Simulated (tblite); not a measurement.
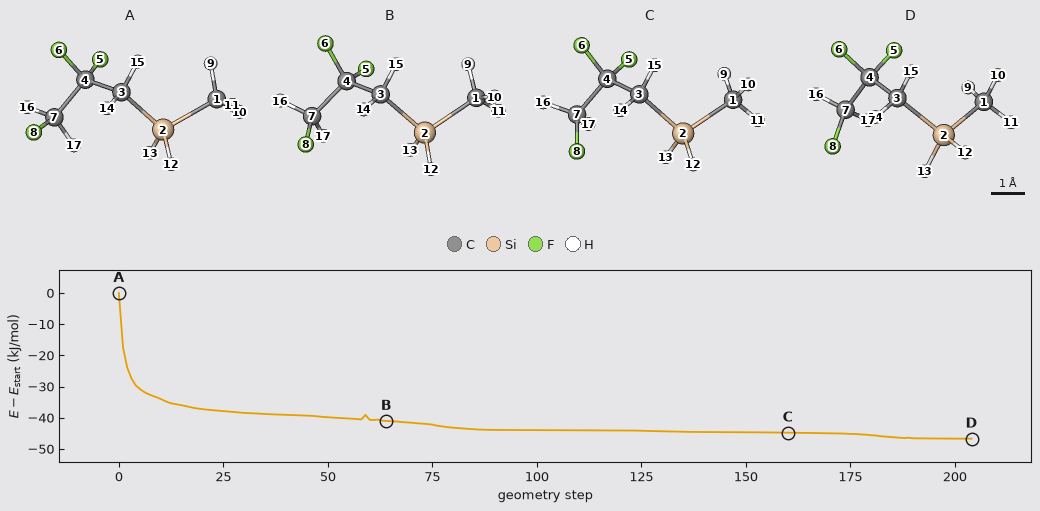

Frames of a relaxation of C$_{4}$H$_{9}$F$_{3}$Si, marked on the history of the run. Style: ball-and-stick. Shown at a tilt.

Computed with GFN2-xTB geometry optimisation, gas phase (tblite). 

> Describe the path.

H9 moves most after the best rigid fit: 1.81 Å. By element the largest moves are H 1.81 Å, F 1.06 Å, C 0.60 Å, Si 0.45 Å. Some distances before and after: Si2–C3 1.829 → 1.915 Å, C7–F8 1.402 → 1.364 Å, C1–H9 1.117 → 1.087 Å, C4–F6 1.394 → 1.372 Å. Among the angles between lasting bonds that change: C3–Si2–H13 114.6° → 109.3°, C1–Si2–H12 105.8° → 111.0°, F6–C4–C7 103.8° → 108.9°. Among other motions, groups turn about C1–Si2 by about 55°, Si2–C3 by about 45°, C4–C7 by about 30°. Over 204 geometry steps the energy falls by 46.7 kJ/mol. From step 0 to 64: H17 moves most (0.60 Å), energy −41.0 kJ/mol. From step 64 to 160: H9 moves most (0.66 Å), energy −3.76 kJ/mol. From step 160 to 204: H9 moves most (0.77 Å), energy −1.93 kJ/mol.

```
step  E − E(0), kJ/mol
   0              0.00
   1            -17.48
   2            -23.90
   3            -27.32
   4            -29.55
   5            -30.73
   6            -31.69
   7            -32.37
   8            -32.91
   9            -33.40
  10            -33.96
  20            -37.24
  30            -38.44
  41            -39.07
  51            -39.93
  61            -40.71
  71            -41.72
  81            -43.27
  92            -43.91
 102            -43.97
 112            -44.02
 122            -44.08
 133            -44.43
 143            -44.59
 153            -44.67
 163            -44.83
 173            -45.05
 184            -46.12
 194            -46.66
 204            -46.70
```

The GFN2-xTB geometry optimisation behind this (17 atoms in its input) took 2.2 s on one thread of Arm Neoverse N1, with a peak memory of 0.18 GiB. The host was shared, so the time is rough.
